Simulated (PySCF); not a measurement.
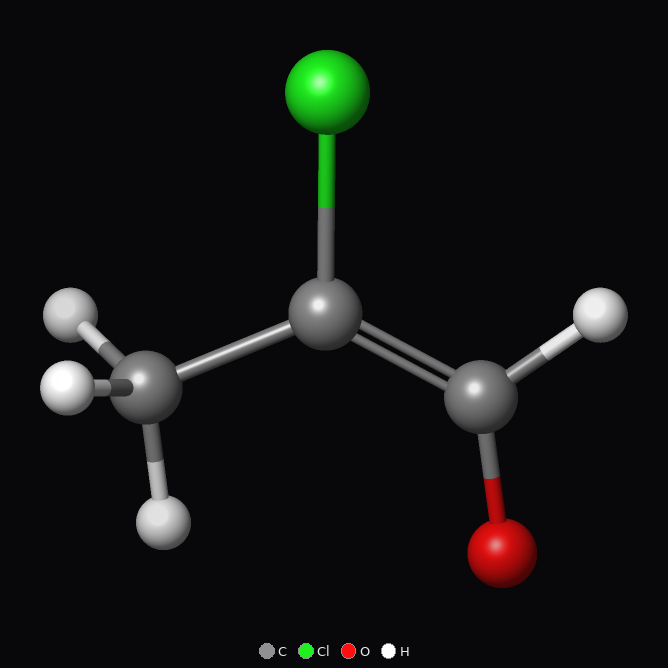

State: charge −1, singlet. The geometry was computed by an optimisation with GFN2-xTB. No frequency run is at hand to confirm it as a minimum. Method: ωB97X-D/def2-SVPD, gas phase (PySCF 2.14.0).

What does the calculation give?

The species is C₃H₄ClO⁻ (`C/C(Cl)=C\[O-]`).
- HOMO energy (Kohn–Sham orbital): −1.83 eV
- mean static polarisability: 67.9 bohr³

The TDDFT wB97X-D/def2-SVPD run behind this (9 atoms in its input) took 11 s of wall time on one thread (processor not recorded).
